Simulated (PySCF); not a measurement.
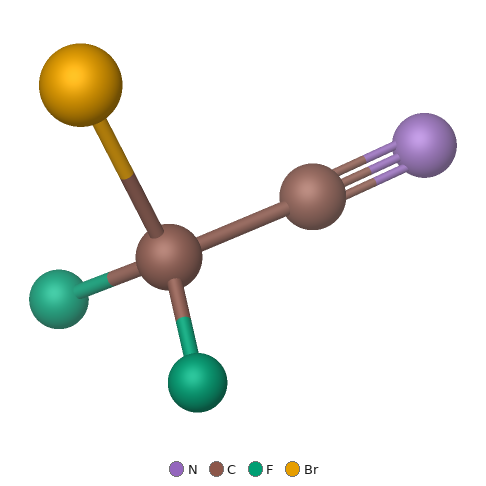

Double and triple bonds are drawn as two and three sticks.

The computed structure is the end point of a GFN2-xTB optimisation. No frequency run is at hand to confirm it as a minimum.

Which formula does it have?

C₂BrF₂N, 6 atoms: 2 carbon, 1 bromine, 2 fluorine and 1 nitrogen.

What is its SMILES?

N#CC(F)(F)Br

What is the point group of this geometry?

Cs.

The parts below concern this one geometry. Atoms keep their numbers from picture to picture.

### Dipole moment

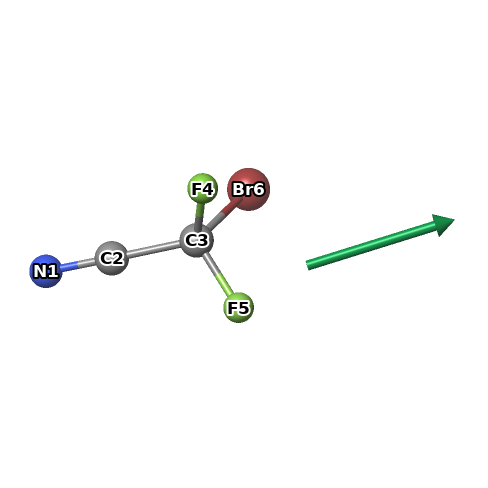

The arrow beside the molecule shows the direction of the dipole moment, from the negative to the positive end (its length means nothing). No frequency run is at hand to confirm it as a minimum. Method: B3LYP/def2-SVPD, gas phase (PySCF 2.14.0).

Estimate the dipole moment.

1.57 D; it points from the side of N1 to the side of Br6 (the outermost atoms at the two ends).

### Excitation

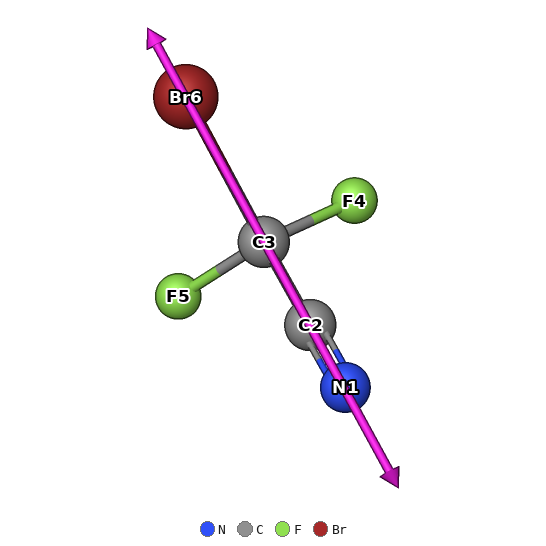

The double arrow shows the direction of the transition dipole to excited singlet state 6 (its length means nothing). No frequency run is at hand to confirm it as a minimum. Method: TDDFT B3LYP/def2-SVPD, vertical, gas phase, core orbitals frozen in the response (PySCF 2.14.0).

How is the transition polarised?

Close to the long direction N1···Br6.

Give its energy, strength and character.

7.37 eV (168 nm), oscillator strength 0.060, mainly HOMO−2 → LUMO (weight 0.51); transition dipole 1.47 D.

### Polarisability

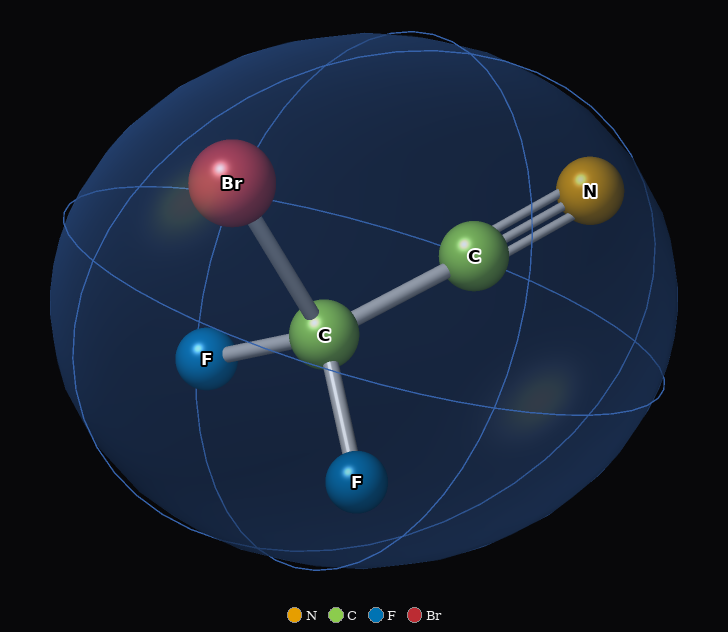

The ellipsoid shows the static dipole polarisability: its half-axes are proportional to the principal values. No frequency run is at hand to confirm it as a minimum. Computed with B3LYP/def2-SVPD (PySCF 2.14.0).

How large and how anisotropic is the polarisability?

Principal values 41.8, 50.0, 65.5 bohr³; mean 52.5 bohr³ (7.77 Å³); anisotropy 20.9 bohr³, so the longest axis is 1.57 times the shortest.

The geometry is semi-empirical. Around Br such bond lengths and angles can be off by a tenth of an ångström or more and by several degrees, and values that hang on the shape move with them.

Run time: the TDDFT B3LYP/def2-SVPD run behind this (6 atoms in its input) needed 14 s (wall time) on one thread (processor not recorded).
